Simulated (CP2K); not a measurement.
**CH3F3GeS (SMILES FC(F)(F)[S][GeH3]): AM1**

Aim: the energy change on altering one bond length of CH3F3GeS at AM1, from 2 runs. 

The results are computed with CP2K 2026.2.

4 further runs of the same task are left out: 2 that didn't finish, 2 set aside as unsound or not needed.

## 1. The system as given

CH3F3GeS has 9 atoms, charge 0, and is taken as a singlet. As SMILES, `FC(F)(F)[S][GeH3]`. The shape comes from a force field and isn't a relaxed structure.

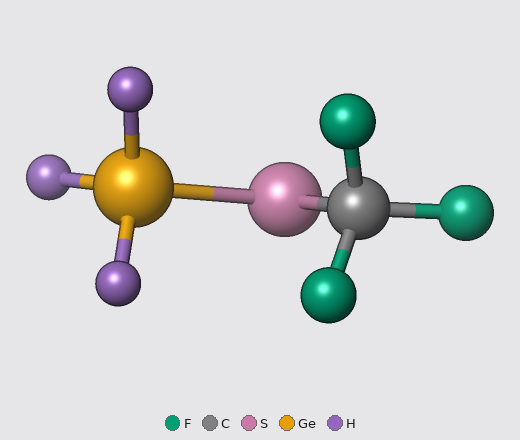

The structure, seen from a chosen angle (fluorine teal, carbon grey, sulfur pink, germanium amber, hydrogen purple).

## 2. Energy and forces at AM1

molecule.inp

```
&GLOBAL
  PROJECT molecule
  RUN_TYPE ENERGY_FORCE
  PRINT_LEVEL MEDIUM
&END GLOBAL

&FORCE_EVAL
  METHOD QS
  &DFT
    &QS
      METHOD AM1
      EPS_DEFAULT 1.0E-10
      &SE
        &COULOMB
          CUTOFF [angstrom] 50
          RC_RANGE [angstrom] 0
        &END COULOMB
        &EXCHANGE
          CUTOFF [angstrom] 50
          RC_RANGE [angstrom] 0
        &END EXCHANGE
      &END SE
    &END QS
    &POISSON
      PERIODIC NONE
      POISSON_SOLVER ANALYTIC
    &END POISSON
    &SCF
      SCF_GUESS ATOMIC
      EPS_SCF 1.0E-06
      MAX_SCF 80
      &DIAGONALIZATION
        ALGORITHM STANDARD
      &END DIAGONALIZATION
      &MIXING
        METHOD DIRECT_P_MIXING
        ALPHA 0.4
      &END MIXING
    &END SCF
    &PRINT
      &MOMENTS
        PERIODIC F
        REFERENCE COM
        MAX_MOMENT 1
      &END MOMENTS
      &MO ON
        ENERGIES T
        OCCUPATION_NUMBERS T
        NDIGITS 6
        &EACH
          QS_SCF 0
        &END EACH
        ADD_LAST NUMERIC
      &END MO
      &HIRSHFELD OFF
      &END HIRSHFELD
    &END PRINT
  &END DFT
  &SUBSYS
    &CELL
      ABC 12.8 11 11.6
      PERIODIC NONE
    &END CELL
    &COORD
      SCALED T
      F    0.64795312   0.48352273   0.53298276
      C    0.60288281   0.47479545   0.42225862
      F    0.55239844   0.36323182   0.41090517
      F    0.68925781   0.48302273   0.34273276
      S    0.51007031   0.59582273   0.39190517
      Ge   0.40222656   0.54860455   0.53692241
      H    0.31074219   0.63676818   0.53867241
      H    0.36406250   0.41753182   0.51877586
      H    0.46128906   0.55701364   0.65726724
    &END COORD
  &END SUBSYS
  &PRINT
    &FORCES ON
    &END FORCES
  &END PRINT
&END FORCE_EVAL
```

Command:

```
$ OMP_NUM_THREADS=1 cp2k.psmp -i molecule.inp > molecule.out 2>&1
```

Log:

```text
CP2K| version string:                                       CP2K version 2026.2
[...]
 GLOBAL| Method name                                                        CP2K
[...]
 GLOBAL| Run type                                                   ENERGY_FORCE
[...]
                             - Atoms:                                          9
[...]
                             - Spherical basis functions:                     27
[...]
 Number of electrons:                                                         38
[...]
     1 P_Mix/Diag. 0.40E+00    0.0     0.79658037       -64.3865923846 -6.44E+01
[...]
    19 DIIS/Diag.  0.73E-06    0.0     0.00000030       -69.8404719182 -1.21E-11
  *** SCF run converged in    19 steps ***
  Core-core repulsion energy [eV]:                           3363.38635780763889
  Core Hamiltonian energy [eV]:                             -3133.49128485113715
  Two-electron integral energy [eV]:                        -4260.70192609111655
  Electronic energy [eV]:                                   -5263.84224789669497
  Total energy [eV]:                                        -1900.45589008905654
  Atomic reference energy [eV]:                              1895.72396523439056
  Heat of formation [kcal/mol]:                              -109.12078809359572
[...]
 SE_DIPOLE| Moment [Debye]          2.17507913       0.02038039      -1.81542903
 SE_DIPOLE| Derivative [a.u.]       0.00000000       0.00000000       0.00000000
 ENERGY| Total FORCE_EVAL ( QS ) energy [hartree]            -69.840471918196428
 FORCES| Atomic forces [hartree/bohr]
 FORCES|   Atom     x               y               z               |f|
 FORCES|      1 -1.53442955E-02 -1.78746564E-02 -4.94570461E-02   5.47809287E-02
 FORCES|      2  4.93732707E-02  1.54428206E-03 -1.45026036E-02   5.14823288E-02
 FORCES|      3  3.86651590E-02  1.98446319E-02  6.79450327E-03   4.39882849E-02
 FORCES|      4 -5.98911490E-02 -1.82612461E-02  5.48275617E-02   8.32255031E-02
 FORCES|      5  7.49887802E-03  1.62185263E-02 -1.55879160E-02   2.37119567E-02
 FORCES|      6 -8.87267786E-03 -3.45406056E-03  2.93466813E-02   3.08525955E-02
 FORCES|      7 -5.70527729E-03  5.69319072E-03 -1.76079782E-03   8.25003143E-03
 FORCES|      8 -1.97087739E-03 -3.53855216E-03 -7.49737849E-04   4.11920088E-03
 FORCES|      9 -3.75303072E-03 -1.72115752E-04 -8.91064491E-03   9.67028728E-03
 FORCES| Sum     7.77156117E-16 -1.74860126E-15 -1.85962357E-15
 FORCES| Total atomic force                                       2.66829118E-15
[...]
```

It took 0.84 s on 1 thread of Intel Xeon 6975P-C (Granite Rapids), shared host; peak memory 0.19 GiB.

## 3. The distorted shape

calc.inp

```
&GLOBAL
  PROJECT_NAME calc
  RUN_TYPE ENERGY_FORCE
  PRINT_LEVEL MEDIUM
&END GLOBAL
&FORCE_EVAL
  METHOD QS
  &DFT
    CHARGE 0
    MULTIPLICITY 1
    &QS
      METHOD AM1
      EPS_DEFAULT 1.0E-10
      &SE
        &COULOMB
          CUTOFF [angstrom] 50
          RC_RANGE [angstrom] 0
        &END COULOMB
        &EXCHANGE
          CUTOFF [angstrom] 50
          RC_RANGE [angstrom] 0
        &END EXCHANGE
      &END SE
    &END QS
    &POISSON
      PERIODIC NONE
      POISSON_SOLVER ANALYTIC
    &END POISSON
    &SCF
      SCF_GUESS ATOMIC
      EPS_SCF 1.0E-06
      MAX_SCF 80
      &DIAGONALIZATION
        ALGORITHM STANDARD
      &END DIAGONALIZATION
      &MIXING
        METHOD DIRECT_P_MIXING
        ALPHA 0.4
      &END MIXING
    &END SCF
    &PRINT
      &MOMENTS
        PERIODIC F
        REFERENCE COM
        MAX_MOMENT 1
      &END MOMENTS
      &MO ON
        ENERGIES T
        OCCUPATION_NUMBERS T
        NDIGITS 6
        &EACH
          QS_SCF 0
        &END EACH
        ADD_LAST NUMERIC
      &END MO
      &HIRSHFELD OFF
      &END HIRSHFELD
    &END PRINT
  &END DFT
  &SUBSYS
    &CELL
      ABC [angstrom] 12.8 11.3 11.6
      PERIODIC NONE
    &END CELL
    &COORD
      SCALED T
      F    0.64795312   0.49481991   0.53298276
      C    0.60288281   0.48632434   0.42225862
      F    0.54230195   0.35600310   0.40863457
      F    0.68925781   0.49433319   0.34273276
      S    0.51007031   0.60413850   0.39190517
      Ge   0.40222656   0.55817389   0.53692241
      H    0.31074219   0.64399690   0.53867241
      H    0.36406250   0.43058097   0.51877586
      H    0.46128906   0.56635973   0.65726724
    &END COORD
  &END SUBSYS
  &PRINT
    &FORCES ON
    &END FORCES
  &END PRINT
&END FORCE_EVAL
```

Command:

```
$ OMP_NUM_THREADS=1 cp2k.psmp calc.inp > calc.out
```

Log:

```text
CP2K| version string:                                       CP2K version 2026.2
[...]
 GLOBAL| Method name                                                        CP2K
[...]
 GLOBAL| Run type                                                   ENERGY_FORCE
[...]
                             - Atoms:                                          9
[...]
                             - Spherical basis functions:                     27
[...]
 Number of electrons:                                                         38
[...]
     1 P_Mix/Diag. 0.40E+00    0.0     0.79446999       -64.5498359749 -6.45E+01
[...]
    27 DIIS/Diag.  0.17E-06    0.0     0.00000056       -69.7755647110  6.39E-13
  *** SCF run converged in    27 steps ***
  Core-core repulsion energy [eV]:                           3265.36495527920033
  Core Hamiltonian energy [eV]:                             -3128.86282574398911
  Two-electron integral energy [eV]:                        -4070.38360938870619
  Electronic energy [eV]:                                   -5164.05463043834152
  Total energy [eV]:                                        -1898.68967515914142
  Atomic reference energy [eV]:                              1895.72396523439056
  Heat of formation [kcal/mol]:                               -68.39090099385426
[...]
 SE_DIPOLE| Moment [Debye]          1.98693585      -0.76129836      -1.88804426
 SE_DIPOLE| Derivative [a.u.]       0.00000000       0.00000000       0.00000000
 ENERGY| Total FORCE_EVAL ( QS ) energy [hartree]            -69.775564711005472
 FORCES| Atomic forces [hartree/bohr]
 FORCES|   Atom     x               y               z               |f|
 FORCES|      1 -2.43444116E-02 -2.58781901E-02 -6.34088264E-02   7.26843200E-02
 FORCES|      2  1.32405536E-02 -8.09788942E-02 -2.15960986E-02   8.48486007E-02
 FORCES|      3  9.08917479E-02  1.36219827E-01  1.85366279E-02   1.64805211E-01
 FORCES|      4 -7.24535002E-02 -2.52294297E-02  6.28251640E-02   9.91616612E-02
 FORCES|      5  1.24314503E-02 -1.71888339E-03 -1.39155357E-02   1.87386673E-02
 FORCES|      6 -8.24001772E-03 -4.12382872E-03  2.89420976E-02   3.03734896E-02
 FORCES|      7 -5.75748430E-03  5.72328924E-03 -1.78059850E-03   8.31114891E-03
 FORCES|      8 -2.04199794E-03 -3.79218192E-03 -7.11135700E-04   4.36533083E-03
 FORCES|      9 -3.72634005E-03 -2.21708383E-04 -8.89169455E-03   9.64349505E-03
 FORCES| Sum     3.88578059E-16 -1.94289029E-16  1.24900090E-15
 FORCES| Total atomic force                                       1.32240099E-15
[...]
```

Run time: 0.86 s. Hardware: 1 thread of Intel Xeon 6975P-C (Granite Rapids), shared host; peak memory 0.18 GiB.

## 4. Results

Level: AM1.

```
                                                         quantity            value
                                        first shape: total energy     -69.84047 Eh
                                       first shape: dipole moment           2.83 D
                                         first shape: HOMO energy         -9.99 eV
           first shape: heat of formation at this unrelaxed shape  -109.1 kcal/mol
                            first shape: largest force on an atom       4.280 eV/Å
                                    distorted shape: total energy     -69.77556 Eh
                                   distorted shape: dipole moment           2.84 D
                                     distorted shape: HOMO energy        -10.06 eV
       distorted shape: heat of formation at this unrelaxed shape   -68.4 kcal/mol
                        distorted shape: largest force on an atom       8.475 eV/Å
energy change with the C2–F3 bond stretched from 1.393 to 1.672 Å         1.766 eV
```

In words: With the C2–F3 bond stretched from 1.393 to 1.672 Å the energy rises by 1.77 eV (41 kcal/mol). The first shape isn't relaxed at this level, so the change isn't measured from a minimum. The largest force (first shape) is 4.28 eV/Å: the shape isn't a stationary point for this species at this level.
